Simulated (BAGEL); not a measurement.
# BNH6O (SMILES [NH3+][BH2-]O) at PBE0/cc-pVDZ (density fitting with qzvpp-jkfit)

Aim: the energy change on altering one bond length of BNH6O at PBE0/cc-pVDZ (density fitting with qzvpp-jkfit), from 2 runs. 

Program for the calculation: BAGEL 1.2.2.

3 further runs of the same task are left out: 3 that didn't finish.

### Step 1. The structure to begin with

The species is BNH6O (9 atoms), meant as a singlet with charge 0. SMILES: `[NH3+][BH2-]O`. Geometry: relaxed at GFN2-xTB. This is one conformer, not always the lowest.

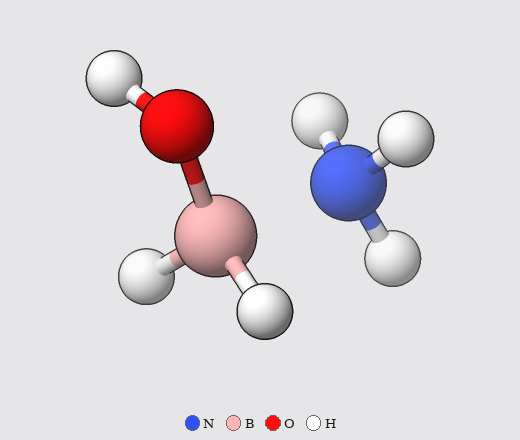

The structure, seen from a chosen angle (nitrogen blue, boron pink, oxygen red, hydrogen white).

### Step 2. The energy at PBE0/cc-pVDZ (density fitting with qzvpp-jkfit)

The input, input.json:

```json
{ "bagel": [

{
  "title": "molecule",
  "basis": "cc-pvdz.json",
  "df_basis": "qzvpp-jkfit",
  "angstrom": true,
  "geometry": [
    { "atom": "N", "xyz": [   -0.594820,    0.588420,   -0.642590 ] },
    { "atom": "B", "xyz": [    0.419800,   -0.664420,    0.134950 ] },
    { "atom": "O", "xyz": [    1.082380,    0.030930,    1.163530 ] },
    { "atom": "H", "xyz": [   -0.993350,    0.223030,   -1.497480 ] },
    { "atom": "H", "xyz": [    0.043730,    1.349630,   -0.837240 ] },
    { "atom": "H", "xyz": [   -1.321570,    0.896120,   -0.008140 ] },
    { "atom": "H", "xyz": [    1.148200,   -0.953250,   -0.755160 ] },
    { "atom": "H", "xyz": [   -0.393550,   -1.480850,    0.449290 ] },
    { "atom": "H", "xyz": [    0.609180,    0.010380,    1.992840 ] }
  ]
},
{
  "title": "ks",
  "xc_func": "pbe0"
},
{
  "title": "print",
  "file": "orbitals.molden",
  "orbitals": true
}

]}
```

The basis set cc-pVDZ is read from a file made from the Basis Set Exchange's data (not shown).

Started as:

```bash
$ BAGEL_NUM_THREADS=1 BAGEL input.json > input.out
```

Output:

```text
* using 1 threads per process

  ===============================================================
  ===============================================================

  *** Geometry ***

  { "atom" : "N", "xyz" : [     -1.124047,      1.111953,     -1.214319 ] },
  { "atom" : "B", "xyz" : [      0.793307,     -1.255572,      0.255019 ] },
  { "atom" : "O", "xyz" : [      2.045402,      0.058449,      2.198753 ] },
  { "atom" : "H", "xyz" : [     -1.877159,      0.421466,     -2.829827 ] },
  { "atom" : "H", "xyz" : [      0.082638,      2.550431,     -1.582154 ] },
  { "atom" : "H", "xyz" : [     -2.497405,      1.693421,     -0.015382 ] },
  { "atom" : "H", "xyz" : [      2.169784,     -1.801381,     -1.427046 ] },
  { "atom" : "H", "xyz" : [     -0.743702,     -2.798401,      0.849035 ] },
  { "atom" : "H", "xyz" : [      1.151183,      0.019615,      3.765922 ] },

  Number of auxiliary basis functions:      337

  Since a DF basis is specified, we compute 2- and 3-index integrals:
    o Being stored without compression. Storage requirement is 0.014 GB

  Number of basis functions:       72
  Number of electrons      :       26

    * METHOD: MOLECULE                             0.11

  *** Kohn-Sham DFT ***

    * Removing 16148 points whose weight is below 1.00e-10
    * Grid points: 118006

  === Nuclear Repulsion ===
    77.6512448939

       - DIIS with orbital gradients will be used.

  === KS iteration (pbe0 / cc-pvdz.json) ===
      0       -137.44506208          0.10353272           0.23
      1       -130.82720482          0.17654648           0.23
      2       -141.17612895          0.12704660           0.23
      3       -156.50299514          0.06449250           0.23
      4       -158.11105087          0.02376906           0.23
      5       -158.15486604          0.01916470           0.23
      6       -158.26956698          0.00840721           0.23
      7       -158.29225268          0.00324913           0.23
      8       -158.29616851          0.00029924           0.23
      9       -158.29618836          0.00010388           0.23
     10       -158.29619219          0.00002622           0.23
     11       -158.29619242          0.00000681           0.23
     12       -158.29619243          0.00000140           0.23
     13       -158.29619243          0.00000037           0.23
     14       -158.29619243          0.00000005           0.23
     15       -158.29619243          0.00000002           0.23
     16       -158.29619243          0.00000001           0.23
    * SCF iteration converged.

    * Permanent dipole moment:
           (    1.436621,    -1.222024,     0.483079) a.u.

    * METHOD: KS                                   4.53

    * METHOD: PRINT                                0.01

  ===============================================================
```

Wall time 4.8 s (1 thread of Arm Neoverse V1, shared host); peak memory 0.38 GiB.

### Step 3. The distorted shape, same level

The input, job.json:

```json
{ "bagel" : [

{
  "title" : "molecule",
  "basis" : "cc-pvdz.json",
  "df_basis" : "qzvpp-jkfit",
  "angstrom" : true,
  "geometry" : [
    { "atom" : "N", "xyz" : [      -0.746985,       0.776312,      -0.759200 ] },
    { "atom" : "B", "xyz" : [       0.419800,      -0.664420,       0.134950 ] },
    { "atom" : "O", "xyz" : [       1.082380,       0.030930,       1.163530 ] },
    { "atom" : "H", "xyz" : [      -1.145515,       0.410922,      -1.614090 ] },
    { "atom" : "H", "xyz" : [      -0.108435,       1.537522,      -0.953850 ] },
    { "atom" : "H", "xyz" : [      -1.473735,       1.084012,      -0.124750 ] },
    { "atom" : "H", "xyz" : [       1.148200,      -0.953250,      -0.755160 ] },
    { "atom" : "H", "xyz" : [      -0.393550,      -1.480850,       0.449290 ] },
    { "atom" : "H", "xyz" : [       0.609180,       0.010380,       1.992840 ] }
  ]
},

{
  "title" : "ks",
  "xc_func" : "pbe0"
},

{
  "title" : "print",
  "file" : "orbitals.molden",
  "orbitals" : true
}

]}
```

The basis set cc-pVDZ is read from a file made from the Basis Set Exchange's data (not shown).

Started as:

```bash
$ BAGEL_NUM_THREADS=1 BAGEL job.json > job.out
```

Output:

```text
* using 1 threads per process

  ===============================================================
  ===============================================================

  *** Geometry ***

  { "atom" : "N", "xyz" : [     -1.411597,      1.467017,     -1.434680 ] },
  { "atom" : "B", "xyz" : [      0.793307,     -1.255572,      0.255019 ] },
  { "atom" : "O", "xyz" : [      2.045402,      0.058449,      2.198753 ] },
  { "atom" : "H", "xyz" : [     -2.164710,      0.776530,     -3.050188 ] },
  { "atom" : "H", "xyz" : [     -0.204912,      2.905495,     -1.802515 ] },
  { "atom" : "H", "xyz" : [     -2.784956,      2.048486,     -0.235743 ] },
  { "atom" : "H", "xyz" : [      2.169784,     -1.801381,     -1.427046 ] },
  { "atom" : "H", "xyz" : [     -0.743702,     -2.798401,      0.849035 ] },
  { "atom" : "H", "xyz" : [      1.151183,      0.019615,      3.765922 ] },

  Number of auxiliary basis functions:      337

  Since a DF basis is specified, we compute 2- and 3-index integrals:
    o Being stored without compression. Storage requirement is 0.014 GB

  Number of basis functions:       72
  Number of electrons      :       26

    * METHOD: MOLECULE                             0.11

  *** Kohn-Sham DFT ***

    * Removing 15507 points whose weight is below 1.00e-10
    * Grid points: 118647

  === Nuclear Repulsion ===
    74.1718203468

       - DIIS with orbital gradients will be used.

  === KS iteration (pbe0 / cc-pvdz.json) ===
      0       -137.81536882          0.10259477           0.24
      1       -131.54462461          0.17409206           0.23
      2       -141.23831650          0.12547039           0.24
      3       -156.16385892          0.06797585           0.23
      4       -158.04178911          0.02679567           0.24
      5       -158.07626960          0.02375664           0.23
      6       -158.23808509          0.01152082           0.23
      7       -158.28075472          0.00464925           0.23
      8       -158.28901428          0.00045214           0.23
      9       -158.28907030          0.00011590           0.23
     10       -158.28907501          0.00002996           0.24
     11       -158.28907531          0.00000728           0.23
     12       -158.28907533          0.00000124           0.23
     13       -158.28907533          0.00000034           0.23
     14       -158.28907533          0.00000011           0.24
     15       -158.28907533          0.00000002           0.24
     16       -158.28907533          0.00000000           0.23
    * SCF iteration converged.

    * Permanent dipole moment:
           (    1.316196,    -1.112927,     0.365677) a.u.

    * METHOD: KS                                   4.58

    * METHOD: PRINT                                0.01

  ===============================================================
```

It took 4.8 s on 1 thread of Arm Neoverse V1, shared host; peak memory 0.38 GiB.

### Step 4. What came out

Level: PBE0/cc-pVDZ (density fitting with qzvpp-jkfit).

```
                                                         quantity          value
                                        first shape: total energy  -158.29619 Eh
                                       first shape: dipole moment         4.95 D
                                         first shape: HOMO energy       -7.15 eV
                                         first shape: LUMO energy        1.01 eV
                                       first shape: HOMO–LUMO gap        8.17 eV
                                    distorted shape: total energy  -158.28908 Eh
                                   distorted shape: dipole moment         4.48 D
                                     distorted shape: HOMO energy       -7.35 eV
                                     distorted shape: LUMO energy        1.11 eV
                                   distorted shape: HOMO–LUMO gap        8.47 eV
energy change with the N1–B2 bond stretched from 1.790 to 2.058 Å       0.194 eV
```

With the N1–B2 bond stretched from 1.790 to 2.058 Å the energy rises by 0.19 eV (18.7 kJ/mol). The first shape isn't relaxed at this level, so the change isn't measured from a minimum.
